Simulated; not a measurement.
**What a change does: single-point calculation on C2H6O2Si2**

System: C2H6O2Si2, SMILES O=CC1([SiH3])O[SiH2]1.
Method of the first run: RKS r2SCAN-D4/def2-SVP.

Text and figures count atoms from 1; the logs count them from 0 in places.

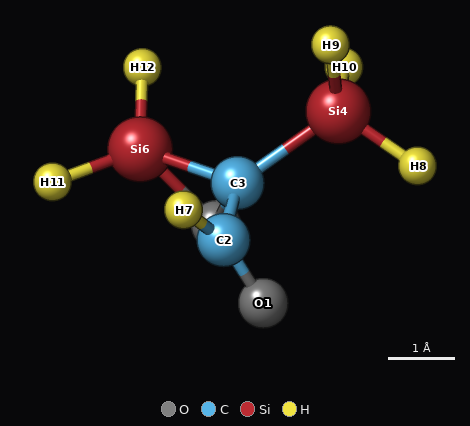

The input geometry (ball-and-stick view, seen at a tilt; atoms are numbered from 1 in the order of the input).

Input, the first run:
```yaml
crystal:
  periodic: [false, false, false]
  atoms:
    - { symbol: O, position_ang: [-1.524522, -1.356255, 0.476939] }
    - { symbol: C, position_ang: [-1.638521, -0.157044, 0.340428] }
    - { symbol: C, position_ang: [-0.249421, 0.137977, -0.081752] }
    - { symbol: Si, position_ang: [0.981799, 0.532677, 1.311196] }
    - { symbol: O, position_ang: [0.238799, -0.7282, -1.189112] }
    - { symbol: Si, position_ang: [-0.000119, 0.828548, -1.78542] }
    - { symbol: H, position_ang: [-2.311676, 0.74366, 0.38961] }
    - { symbol: H, position_ang: [0.997996, -0.575065, 2.308471] }
    - { symbol: H, position_ang: [0.62623, 1.819348, 1.970939] }
    - { symbol: H, position_ang: [2.325402, 0.660046, 0.673255] }
    - { symbol: H, position_ang: [-1.144395, 1.011415, -2.707178] }
    - { symbol: H, position_ang: [1.196, 1.651967, -2.073202] }
basis:
  gaussian: { orbitals: def2-SVP }
hamiltonian:
  xc: r2scan
  dispersion: d4
output:
  forces: true
```

Launched with:
```bash
dft run input.yaml --threads 1 --pin off --max-ram 2560MiB --backend cpu --events-out ev --progress --plain --runs-dir out
```

Hardware: 1 thread of Arm Neoverse V1, 24 GiB of memory available, shared host.

Output (the first run):
```
Engine: dft, aarch64-unknown-linux-gnu
Functional definition: r2SCAN
  parameter k0 = 0.174
  parameter k1 = 0.065
  parameter a1 = 4.9479
  exchange = r2scan_x(k0 = k0, k1 = k1, a1 = a1)
  correlation = r2scan_c
1342 factors; their error is unknown
mean field evaluation 1: about -21996.2197 eV, gradient 5.9e1 eV
mean field evaluation 2: about -21939.2374 eV, gradient 1.7e2 eV
mean field evaluation 4: about -22002.8805 eV, gradient 2.0e1 eV
mean field evaluation 8: about -22003.7468 eV, gradient 1.2e-1 eV
mean field evaluation 16: about -22003.6511 eV, gradient 2.3e-3 eV
mean field -22003.65109470 eV, -808.6192631199 hartree, gradient 2.5e-5 eV, S^2 0.000000; 0 other end points of the search recorded, 0 dependent functions left out
the calculation of the forces begins
reference -22003.65110521 eV, -808.6192635060 hartree; 31, 31 occupied and 91, 91 virtual orbitals, 1342 factors
Total energy: -22003.73094273 eV, -808.6221974809 hartree
Atom 0 at    -1.524522    -1.356255     0.476939 Å, force    -4.692926    -1.649457     1.395489 eV/Å
Atom 1 at    -1.638521    -0.157044     0.340428 Å, force     4.334990    -0.742707    -0.848601 eV/Å
Atom 2 at    -0.249421     0.137977    -0.081752 Å, force     0.991403     3.338217    -1.265819 eV/Å
Atom 3 at     0.981799     0.532677     1.311196 Å, force     0.200692    -0.162149    -0.488482 eV/Å
Atom 4 at     0.238799    -0.728200    -1.189112 Å, force     0.039410    -0.240673     0.559735 eV/Å
Atom 5 at    -0.000119     0.828548    -1.785420 Å, force     0.325175     0.515949     0.264366 eV/Å
Atom 6 at    -2.311676     0.743660     0.389610 Å, force    -1.096824    -1.063688     0.525606 eV/Å
Atom 7 at     0.997996    -0.575065     2.308471 Å, force    -0.026755    -0.004356     0.047687 eV/Å
Atom 8 at     0.626230     1.819348     1.970939 Å, force    -0.119289     0.039224     0.056805 eV/Å
Atom 9 at     2.325402     0.660046     0.673255 Å, force     0.017551     0.028689     0.067948 eV/Å
Atom 10 at    -1.144395     1.011415    -2.707178 Å, force    -0.027204    -0.028463    -0.068132 eV/Å
Atom 11 at     1.196000     1.651967    -2.073202 Å, force     0.053779    -0.030587    -0.246604 eV/Å
Dipole moment:    -0.132961     0.726275    -0.096225 e Å
```

The second run used a changed input.

The two runs side by side:

| quantity | the first run | the second run |
| --- | --- | --- |
| outcome | converged | converged |
| total energy (hartree) | −808.622197 | −808.653790 |
| largest force (eV/Å) | 5.166 | 3.612 |
| basis functions | 122 | 122 |
| wall time (shared host) | 10 s | 9.8 s |

Which change of the input explains these differences?

The change (lines with − go, lines with + come):
```diff
-    - { symbol: O, position_ang: [-1.524522, -1.356255, 0.476939] }
+    - { symbol: O, position_ang: [-2.327991, -1.1011, 0.661562] }
```

With the same method and basis, the second run lies 19.8 kcal/mol lower. The largest force goes from 5.166 to 3.612 eV/Å.

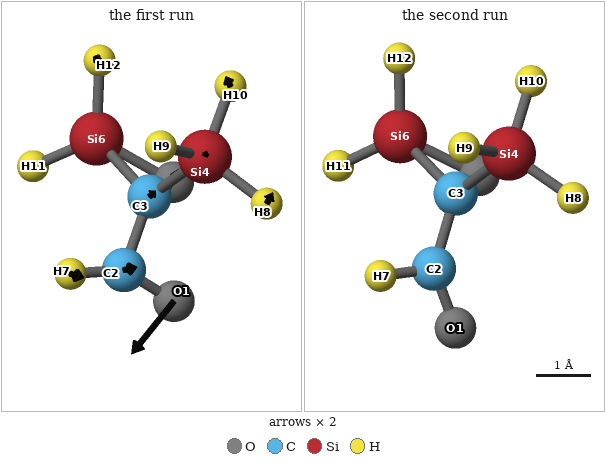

The two input geometries at one scale (ball-and-stick view, seen at a tilt). The black arrows on the first give the shifts of the atoms after the best rigid fit, magnified 2 times. The largest move after the best rigid fit is that of an O atom, 0.67 Å. Largest moves by element: O 0.67 Å, H 0.17 Å, C 0.16 Å, Si 0.06 Å.

Output (the second run):
```
Engine: dft, aarch64-unknown-linux-gnu
Functional definition: r2SCAN
  parameter k0 = 0.174
  parameter k1 = 0.065
  parameter a1 = 4.9479
  exchange = r2scan_x(k0 = k0, k1 = k1, a1 = a1)
  correlation = r2scan_c
1342 factors; their error is unknown
mean field evaluation 1: about -21997.8733 eV, gradient 5.6e1 eV
mean field evaluation 2: about -21957.9111 eV, gradient 1.4e2 eV
mean field evaluation 4: about -22003.9472 eV, gradient 1.7e1 eV
mean field evaluation 8: about -22004.6064 eV, gradient 9.0e-2 eV
mean field evaluation 16: about -22004.5124 eV, gradient 6.1e-5 eV
mean field -22004.51238037 eV, -808.6509147845 hartree, gradient 6.1e-5 eV, S^2 0.000000; 0 other end points of the search recorded, 0 dependent functions left out
the calculation of the forces begins
reference -22004.51239091 eV, -808.6509151717 hartree; 31, 31 occupied and 91, 91 virtual orbitals, 1342 factors
Total energy: -22004.59061830 eV, -808.6537899754 hartree
Atom 0 at    -2.327991    -1.101100     0.661562 Å, force     1.752061    -1.725263    -0.425443 eV/Å
Atom 1 at    -1.638521    -0.157044     0.340428 Å, force    -3.145239     1.637192     0.688391 eV/Å
Atom 2 at    -0.249421     0.137977    -0.081752 Å, force     0.007683    -0.477388    -0.672750 eV/Å
Atom 3 at     0.981799     0.532677     1.311196 Å, force     0.210791    -0.162751    -0.062622 eV/Å
Atom 4 at     0.238799    -0.728200    -1.189112 Å, force     0.511678    -0.476255     0.228335 eV/Å
Atom 5 at    -0.000119     0.828548    -1.785420 Å, force    -0.115582     0.064711     0.278899 eV/Å
Atom 6 at    -2.311676     0.743660     0.389610 Å, force     0.883281     1.092751    -0.035242 eV/Å
Atom 7 at     0.997996    -0.575065     2.308471 Å, force     0.006747     0.018676     0.032878 eV/Å
Atom 8 at     0.626230     1.819348     1.970939 Å, force    -0.093152     0.016252     0.027053 eV/Å
Atom 9 at     2.325402     0.660046     0.673255 Å, force    -0.040429     0.018962    -0.012721 eV/Å
Atom 10 at    -1.144395     1.011415    -2.707178 Å, force    -0.002495     0.005643     0.001028 eV/Å
Atom 11 at     1.196000     1.651967    -2.073202 Å, force     0.024655    -0.012530    -0.047806 eV/Å
Dipole moment:     0.335062     0.738304    -0.292824 e Å
```
